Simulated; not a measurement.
# Electron bands of 2H-MoTe₂ bilayer, 3R (AB)

2H-MoTe₂ bilayer, 3R (AB); a = 3.548 Å in the plane. These bands were computed with r²SCAN (a plane-wave cutoff of 500 eV and 18 × 18 × 1 k-points). Zero is the top of the valence band.

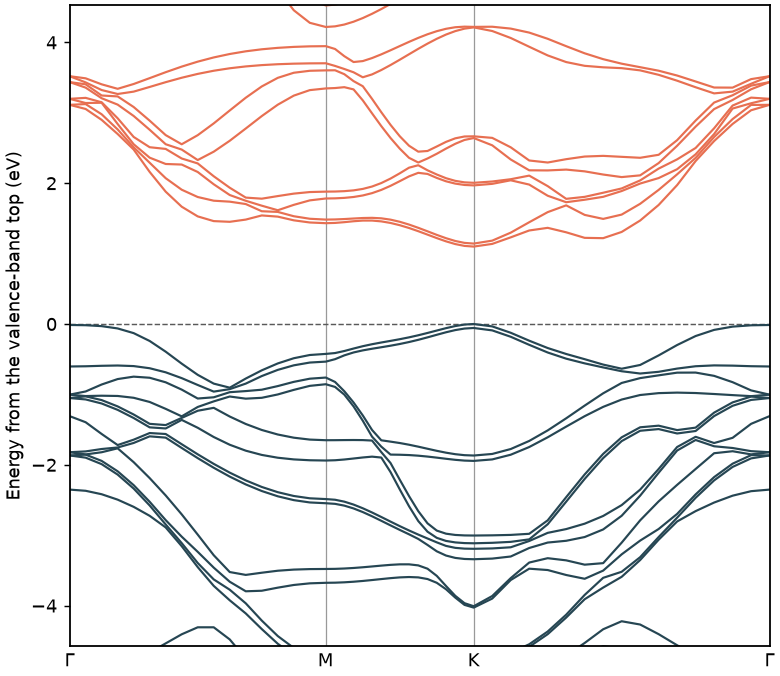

**Where on the path is the highest filled state?** At K.

**Where does the lowest empty state lie?** At K.

**Is the gap on this path direct, and how large is it?** Direct, 1.10 eV.

Spin–orbit coupling is left out.

The run (SCF, bands and DOS, r2SCAN-D4, Te2Mo, 6 atoms, k-mesh 18×18×1, cutoff 500 eV) took 80 s on 4 threads of Arm Neoverse V1, shared host.
